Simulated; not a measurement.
**Energy and gradient calculation, with input and output: GeH₂Br₂**

The run: energy and gradient calculation of GeH₂Br₂. Method and program: PBE0/6-311G**, RKS.

The geometry comes from this level: PBE0-D4/def2-TZVP. Figures and captions count atoms from 1; the log counts them from 0 in places.

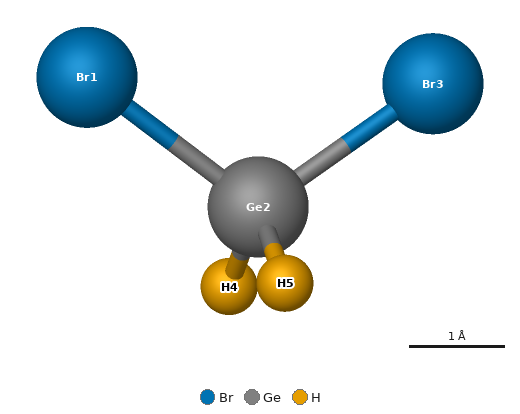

*The structure (ball-and-stick view, seen at a tilt; atoms are numbered from 1 in the order of the input). Sticks mark near contacts.*

## Key numbers

| quantity | value |
| --- | --- |
| outcome | converged |
| total energy | −7225.624842 hartree |
| basis functions | 144 |
| largest force | 0.182 eV/Å |
| SCF solution under orbital rotations | stable |
| HOMO | −8.49 eV |
| LUMO | −1.33 eV |
| dipole moment | 1.84 D |
| hardware | 1 thread of Intel Xeon @ 2.50GHz (Skylake/Cascade Lake), 189 GiB of memory available, shared host |
| wall time | 30 s |
| peak memory | 0.6 GiB |

## Input
```yaml
basis:
  gaussian:
    orbitals: 6-311G_st__st_.json
crystal:
  periodic: [false, false, false]
  atoms:
    - {symbol: Br, position_ang: [-0.832900, 0.417500, 1.958700]}
    - {symbol: Ge, position_ang: [-0.101300, 0.007800, -0.177700]}
    - {symbol: Br, position_ang: [2.082000, -0.695700, -0.102900]}
    - {symbol: H, position_ang: [-0.151400, 1.321900, -0.958200]}
    - {symbol: H, position_ang: [-0.946600, -1.125100, -0.761200]}
hamiltonian:
  xc: pbe0
accuracy: high
output:
  forces: true
  orbitals: {seedname: orbitals}
```

Run as:
```bash
dft run input.yaml --threads 1 --pin off --max-ram 2610MiB --events-out events.jsonl --progress --plain --runs-dir runs
```

## Log
```
Functional definition: PBE0
  name "PBE0"
  parameter a = 0.25
  parameter kappa = 0.804
  parameter beta = 0.06672455060314922
  exchange = (1 - a)*pbe_x(kappa = kappa, mu = beta*pi^2/3) + a*exact_x
  correlation = pbe_c(beta = beta)
2304 factors; integrals over basis functions are off by at most 2.2e-7 eV
mean field evaluation 1: about -196618.7912 eV, gradient 1.9e1 eV
mean field evaluation 2: about -196618.7789 eV, gradient 2.3e1 eV
mean field evaluation 4: about -196619.2021 eV, gradient 4.4e-1 eV
mean field evaluation 8: about -196619.2684 eV, gradient 8.0e-2 eV
mean field evaluation 16: about -196619.2684 eV, gradient 8.9e-6 eV
mean field -196619.26843267 eV, -7225.6248415739 hartree, gradient 2.8e-8 eV, S^2 0.000000; 0 other end points of the search recorded, 0 dependent functions left out
the calculation of the forces begins
reference -196619.26843506 eV, -7225.6248416618 hartree; 52, 52 occupied and 92, 92 virtual orbitals, 2304 factors
Total energy: -196619.26843506 eV, -7225.6248416618 hartree
Atom 0 at    -0.832900     0.417500     1.958700 Å, force    -0.050033     0.025023     0.108475 eV/Å
Atom 1 at    -0.101300     0.007800    -0.177700 Å, force    -0.099275     0.020406    -0.151652 eV/Å
Atom 2 at     2.082000    -0.695700    -0.102900 Å, force     0.115647    -0.038260    -0.008598 eV/Å
Atom 3 at    -0.151400     1.321900    -0.958200 Å, force     0.007949    -0.031138     0.028231 eV/Å
Atom 4 at    -0.946600    -1.125100    -0.761200 Å, force     0.025712     0.023968     0.023544 eV/Å
Dipole moment:    -0.209452     0.042392    -0.318988 e Å
```

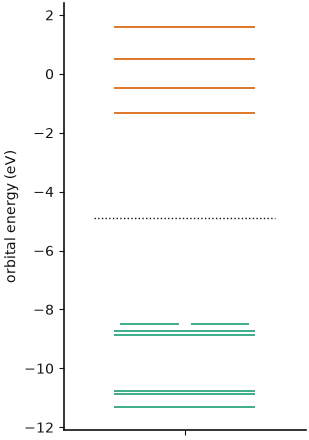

*Orbital energies near the frontier; the dotted line parts filled from empty levels, and levels within 0.02 eV of each other stand side by side.*

Highest filled −8.49 eV, lowest empty −1.33 eV, 7.16 eV apart.

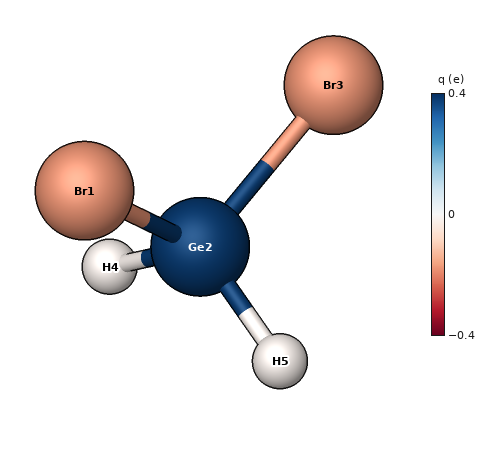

*Mulliken charges, as the colour of each atom (ball-and-stick view, seen at a tilt; atoms are numbered from 1 in the order of the input).*

By element: Br −0.18, Ge +0.38 and H −0.02 e.
